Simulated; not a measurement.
This input was run:

```
crystal:
  lattice:
    - [4.1828521349, 0.0, 0.0]
    - [-2.0914260675, 3.6224562091, 0.0]
    - [0.0, 0.0, 13.6404300964]
  atoms:
    - { symbol: Eu, position: [0.0, 0.0, 0.0], spin: 7.94 }
    - { symbol: Eu, position: [0.0, 0.0, 0.5], spin: 7.94 }
    - { symbol: Eu, position: [0.3333333333, 0.6666666667, 0.25], spin: 7.91 }
    - { symbol: Eu, position: [0.6666666667, 0.3333333333, 0.75], spin: 7.91 }
basis:
  ecutwfc: 420
  ecutrho_ratio: 4
kpoints:
  mp_grid: { grid: [6, 6, 2] }
hamiltonian:
  xc: hse06
scf:
  occupations: { method: gaussian, width: 0.05 }
  n_extra_bands: 32
output:
  forces: true
  stress: true
  eigenvalues: true
  populations: true
  hubbard: { sites: [{ species: Eu, l: f }] }
  dos: { projected: true, de: 0.02 }
  bader: false
magnetization:
  spin_polarized: true
checkpoint:
  read: start.run
  write: ck
  compress: false
  write_wavefunctions: false
  write_every: 100000
```

How will the Eu f shell be filled?

Counting eigenvalues over 0.6 as filled, Eu has 7 filled f states (f⁷), 7 up and 0 down; the eigenvalues sum to 7.0.

Spin-orbit coupling is left out, which matters for Eu. Open shells can settle in several states, and this one need not be the lowest.

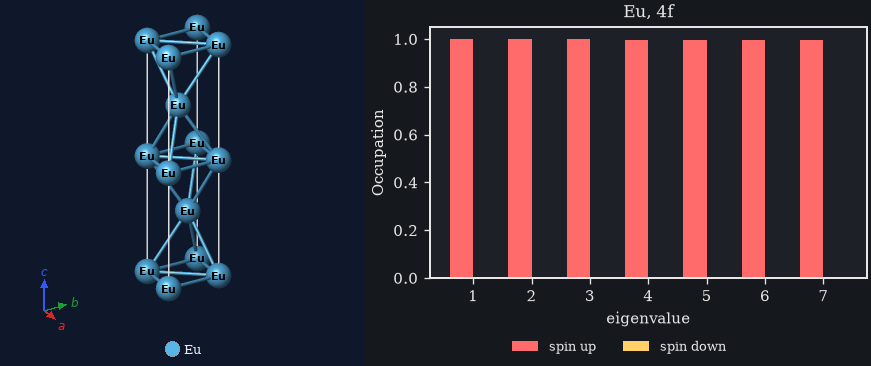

Eigenvalues of the local occupation matrix of the f shell (Löwdin-orthogonalised atomic projectors). The structure is drawn too.

Simulated data, not a measurement (program: the program).

Time and hardware: the HSE06 single point behind this (4 atoms in its input) took 3.5 min on 4 threads (processor not recorded). The program was a development build.
